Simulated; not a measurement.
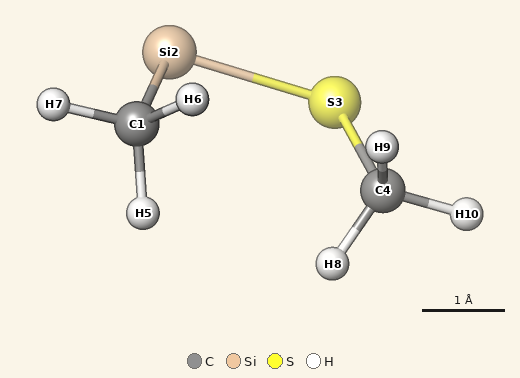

Figure 1. The starting structure (ball-and-stick view, seen at a tilt; atoms are numbered from 1 in the order of the input).

**Nudged elastic band of C2H6SSi**

System: C2H6SSi.
Method: RKS PBE-D4/6-31G*.

It belongs to a series of runs on one base structure; here: band between the two ends. Figures and captions count atoms from 1; the log counts them from 0 in places.

Input file
```yaml
crystal:
  periodic: [false, false, false]
  atoms:
    - { symbol: C, position_ang: [-0.481596, 1.51114, 0.215234] }
    - { symbol: Si, position_ang: [-1.563032, 0.674936, -1.149686] }
    - { symbol: S, position_ang: [-0.697813, -1.297609, -1.215418] }
    - { symbol: C, position_ang: [0.691878, -1.464281, -0.014982] }
    - { symbol: H, position_ang: [-0.583603, 0.995081, 1.189069] }
    - { symbol: H, position_ang: [0.594549, 1.508579, -0.040183] }
    - { symbol: H, position_ang: [-0.795713, 2.559092, 0.35511] }
    - { symbol: H, position_ang: [0.346282, -1.276514, 1.012847] }
    - { symbol: H, position_ang: [1.50645, -0.765406, -0.259599] }
    - { symbol: H, position_ang: [1.0658, -2.496417, -0.089392] }
basis:
  gaussian: { orbitals: "6-31G*" }
hamiltonian:
  xc: pbe
  dispersion: d4
neb:
  order_check: false
  images: 4
  f_tol: 0.05
  max_iterations: 60
  initial_path: idpp
  climbing: false
  final_atoms:
    - { symbol: C, position_ang: [-0.37084392, 1.5563652, 0.08061873] }
    - { symbol: Si, position_ang: [-1.62990443, 0.64721955, -1.06813788] }
    - { symbol: S, position_ang: [-0.88825415, -1.3736402, -0.98471865] }
    - { symbol: C, position_ang: [0.60209215, -1.50131629, 0.09423698] }
    - { symbol: H, position_ang: [-0.38448595, 1.1513458, 1.11068737] }
    - { symbol: H, position_ang: [0.66877059, 1.46647531, -0.28820345] }
    - { symbol: H, position_ang: [-0.6191207, 2.62987719, 0.13641507] }
    - { symbol: H, position_ang: [0.91137546, -2.55728874, 0.09992621] }
    - { symbol: H, position_ang: [0.36959058, -1.18572292, 1.12274923] }
    - { symbol: H, position_ang: [1.42398237, -0.88471389, -0.30057362] }
```

Command:
```bash
dft run input.yaml --threads 1 --pin off --max-ram 2048MiB --backend cpu --events-out ev --progress --plain --runs-dir out
```

What the program printed
```
Engine: dft, x86_64-unknown-linux-gnu
Functional definition: PBE
  parameter kappa = 0.804
  parameter beta = 0.06672455060314922
  exchange = pbe_x(kappa = kappa, mu = beta*pi^2/3)
  correlation = pbe_c(beta = beta)
1014 factors; their error is unknown
mean field evaluation 1: about -20862.7569 eV, gradient 6.2e1 eV
mean field evaluation 2: about -20846.0797 eV, gradient 9.3e1 eV
mean field evaluation 4: about -20871.7584 eV, gradient 6.7e0 eV
mean field evaluation 8: about -20871.9228 eV, gradient 1.6e-1 eV
mean field evaluation 16: about -20871.8415 eV, gradient 1.4e-4 eV
mean field -20871.84146149 eV, -767.0260262676 hartree, gradient 4.4e-5 eV, S^2 0.000000; 0 other end points of the search recorded, 0 dependent functions left out
the calculation of the forces begins
reference -20871.84148947 eV, -767.0260272958 hartree; 24, 24 occupied and 56, 56 virtual orbitals, 1014 factors
1014 factors; their error is unknown
mean field evaluation 32: about -20871.8416 eV, gradient 2.8e-3 eV
mean field -20871.84157683 eV, -767.0260305063 hartree, gradient 5.1e-5 eV, S^2 0.000000; 0 other end points of the search recorded, 0 dependent functions left out
[... from here on the field's lines of each further geometry are left out, up to the last ...]
NEB iter   1: max|band force component| = 8.236e-1 eV/Å  barrier→ = 0.2513 eV  barrier← = 0.2514 eV  Δτ_max = 0.1997 Å  (172 SCF iters)
NEB iter   2: max|band force component| = 2.699e-1 eV/Å  barrier→ = 0.0368 eV  barrier← = 0.0369 eV  Δτ_max = 0.1556 Å  (116 SCF iters)
NEB iter   3: max|band force component| = 3.364e-1 eV/Å  barrier→ = 0.0361 eV  barrier← = 0.0361 eV  Δτ_max = 0.0622 Å  (118 SCF iters)
NEB iter   4: max|band force component| = 5.729e-2 eV/Å  barrier→ = 0.0167 eV  barrier← = 0.0168 eV  Δτ_max = 0.0035 Å  (124 SCF iters)
the calculation of the forces begins
reference -20871.83571345 eV, -767.0258150308 hartree; 24, 24 occupied and 56, 56 virtual orbitals, 1014 factors
1014 factors; their error is unknown
mean field evaluation 288: about -20871.2939 eV, gradient 1.3e1 eV
mean field -20871.82884737 eV, -767.0255627072 hartree, gradient 1.7e-5 eV, S^2 0.000000; 1 other end points of the search recorded, 0 dependent functions left out
the calculation of the forces begins
reference -20871.82887512 eV, -767.0255637269 hartree; 24, 24 occupied and 56, 56 virtual orbitals, 1014 factors
NEB iter   5: max|band force component| = 3.444e-2 eV/Å  barrier→ = 0.0166 eV  barrier← = 0.0166 eV  Δτ_max = 0.0000 Å  (214 SCF iters)
```

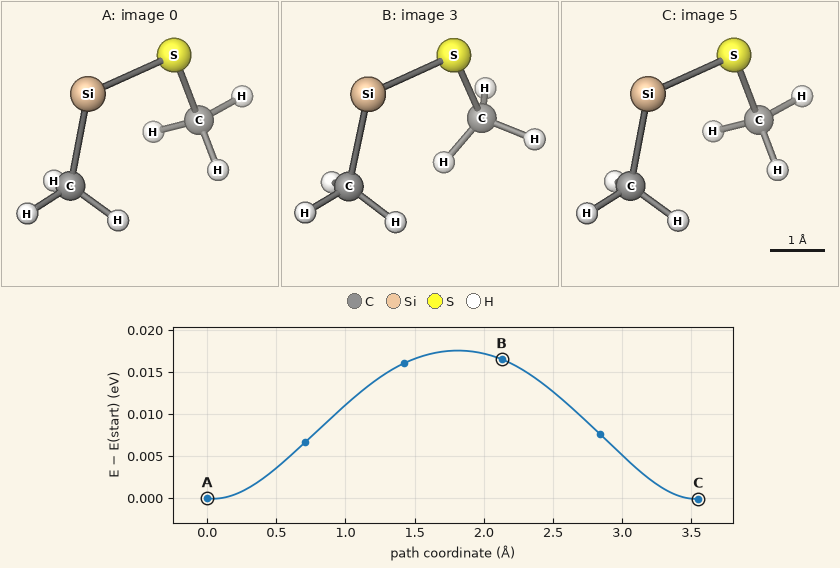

Figure 2. Images of the last band (counted from 0; ball-and-stick, seen at a tilt) above the energy along the path; the line is a cubic interpolation that uses the forces. The highest image is number 3, 0.017 eV above the start and 0.017 eV above the end; start and end have the same energy. The path is 3.55 Å long. The band converged in 5 iterations.

```
Total energy: -20872.06531054 eV, -767.0342525684 hartree
Atom 0 at    -0.173575     1.615983    -0.313803 Å, force     0.012648    -0.007086     0.006183 eV/Å
Atom 1 at    -1.671207     0.610196    -1.005459 Å, force    -0.010328     0.006478    -0.005501 eV/Å
Atom 2 at    -1.173071    -1.407353    -0.452406 Å, force     0.031372    -0.013662     0.019023 eV/Å
Atom 3 at     0.438728    -1.557733     0.438664 Å, force    -0.034650     0.014956    -0.014641 eV/Å
Atom 4 at    -0.086146     1.522567     0.785265 Å, force    -0.001160     0.003650    -0.000768 eV/Å
Atom 5 at     0.789124     1.295039    -0.752894 Å, force    -0.000871     0.001566    -0.001976 eV/Å
Atom 6 at    -0.310554     2.685633    -0.546711 Å, force    -0.000232     0.001796    -0.001454 eV/Å
Atom 7 at     0.275377    -2.185749     1.327455 Å, force     0.002527    -0.001758    -0.000386 eV/Å
Atom 8 at     0.830251    -0.578182     0.748125 Å, force    -0.003011    -0.009289     0.001529 eV/Å
Atom 9 at     1.164276    -2.051801    -0.225237 Å, force     0.003705     0.003349    -0.002010 eV/Å
Dipole moment:     0.547620     0.138195     0.275804 e Å
this run last wrote the band of iteration 5 to [file]
```

The last band as extended XYZ (Å, eV, eV/Å)
```
10
Properties=species:S:1:pos:R:3:forces:R:3 image=0 energy=-20872.08184
C    -0.4816    1.5111    0.2152   -0.0078  -0.0078   0.0048
Si   -1.5630    0.6749   -1.1497    0.0057  -0.0049   0.0005
S    -0.6978   -1.2976   -1.2154   -0.0011   0.0052  -0.0023
C     0.6919   -1.4643   -0.0150    0.0040   0.0046   0.0026
H    -0.5836    0.9951    1.1891    0.0006   0.0018  -0.0005
H     0.5945    1.5086   -0.0402    0.0050   0.0020  -0.0044
H    -0.7957    2.5591    0.3551   -0.0005   0.0060   0.0001
H     0.3463   -1.2765    1.0128    0.0017  -0.0037  -0.0005
H     1.5065   -0.7654   -0.2596   -0.0071  -0.0050  -0.0012
H     1.0658   -2.4964   -0.0894   -0.0006   0.0017   0.0009
10
Properties=species:S:1:pos:R:3:forces:R:3 image=1 energy=-20872.07514
C    -0.3690    1.5807    0.0414   -0.0032  -0.0004   0.0180
Si   -1.5871    0.6415   -1.1270   -0.0024  -0.0021  -0.0083
S    -0.8495   -1.3772   -0.9979    0.0141  -0.0034   0.0047
C     0.5937   -1.5265    0.1428   -0.0119   0.0055  -0.0131
H    -0.3880    1.1847    1.0738    0.0031  -0.0009  -0.0025
H     0.6768    1.5154   -0.3150    0.0000   0.0009  -0.0045
H    -0.6414    2.6490    0.0814    0.0000  -0.0001   0.0019
H     0.2426   -1.6135    1.1823   -0.0004   0.0090   0.0050
H     1.2688   -0.6628    0.0547    0.0044  -0.0039  -0.0059
H     1.1365   -2.4428   -0.1335   -0.0037  -0.0044   0.0046
10
Properties=species:S:1:pos:R:3:forces:R:3 image=2 energy=-20872.06579
C    -0.2777    1.6241   -0.1399    0.0073  -0.0067   0.0146
Si   -1.6300    0.6078   -1.0732   -0.0083   0.0061  -0.0087
S    -1.0039   -1.4214   -0.7335    0.0308  -0.0133   0.0186
C     0.5229   -1.5641    0.2974   -0.0287   0.0140  -0.0232
H    -0.2490    1.3892    0.9404    0.0002   0.0017  -0.0014
H     0.7348    1.4420   -0.5469   -0.0007   0.0036  -0.0035
H    -0.4900    2.7016   -0.2449   -0.0012   0.0019   0.0001
H     0.2432   -1.9311    1.2965    0.0003   0.0041   0.0042
H     1.0461   -0.6018    0.3919    0.0000  -0.0094  -0.0031
H     1.1867   -2.2975   -0.1848    0.0003  -0.0019   0.0025
10
Properties=species:S:1:pos:R:3:forces:R:3 image=3 energy=-20872.06528
C    -0.1736    1.6160   -0.3138    0.0126  -0.0071   0.0062
Si   -1.6712    0.6102   -1.0055   -0.0103   0.0065  -0.0055
S    -1.1731   -1.4074   -0.4524    0.0314  -0.0137   0.0190
C     0.4387   -1.5577    0.4387   -0.0347   0.0150  -0.0146
H    -0.0861    1.5226    0.7853   -0.0012   0.0037  -0.0008
H     0.7891    1.2950   -0.7529   -0.0009   0.0016  -0.0020
H    -0.3106    2.6856   -0.5467   -0.0002   0.0018  -0.0015
H     0.2754   -2.1857    1.3275    0.0025  -0.0018  -0.0004
H     0.8303   -0.5782    0.7481   -0.0030  -0.0093   0.0015
H     1.1643   -2.0518   -0.2252    0.0037   0.0033  -0.0020
10
Properties=species:S:1:pos:R:3:forces:R:3 image=4 energy=-20872.07418
C    -0.0589    1.5564   -0.4730    0.0116  -0.0005  -0.0060
Si   -1.6989    0.6500   -0.9423   -0.0079  -0.0018   0.0002
S    -1.3340   -1.3359   -0.1954    0.0113  -0.0027   0.0100
C     0.3382   -1.5072    0.5670   -0.0177   0.0072  -0.0017
H     0.0932    1.5820    0.6232   -0.0020   0.0010   0.0005
H     0.8331    1.0767   -0.9166   -0.0003  -0.0011   0.0018
H    -0.0968    2.6005   -0.8273    0.0014  -0.0008  -0.0013
H     0.2916   -2.3482    1.2750    0.0023  -0.0053  -0.0056
H     0.6330   -0.5944    1.1047   -0.0037  -0.0040   0.0062
H     1.0825   -1.7312   -0.2122    0.0049   0.0080  -0.0042
10
Properties=species:S:1:pos:R:3:forces:R:3 image=5 energy=-20872.08190
C    -0.0583    1.5649   -0.3449    0.0092  -0.0013   0.0063
Si   -1.5846    0.6706   -1.1208   -0.0012   0.0027  -0.0021
S    -1.2329   -1.3645   -0.5079    0.0043  -0.0013   0.0048
C     0.3158   -1.5127    0.4825   -0.0011   0.0028  -0.0021
H    -0.0349    1.4613    0.7569   -0.0004   0.0014  -0.0101
H     0.8988    1.1620   -0.7277   -0.0088   0.0040   0.0033
H    -0.0919    2.6418   -0.5823    0.0002  -0.0049   0.0009
H     0.4191   -2.5697    0.7706    0.0014   0.0038  -0.0006
H     0.2614   -0.8928    1.3903    0.0005  -0.0048  -0.0052
H     1.1909   -1.2121   -0.1137   -0.0042  -0.0022   0.0048
```

Results in brief

```json
{"quantity": "outcome", "value": "converged"}
{"quantity": "highest image above the start", "value": "0.017 eV"}
{"quantity": "highest image above the end", "value": "0.017 eV"}
{"quantity": "hardware", "value": "1 thread of Intel Xeon (Granite Rapids), 192 GiB of memory available, shared host"}
{"quantity": "wall time", "value": "40 s"}
{"quantity": "peak memory", "value": "0.13 GiB"}
```

Notes

Whether the highest image is a saddle point, and of what order, was not checked.
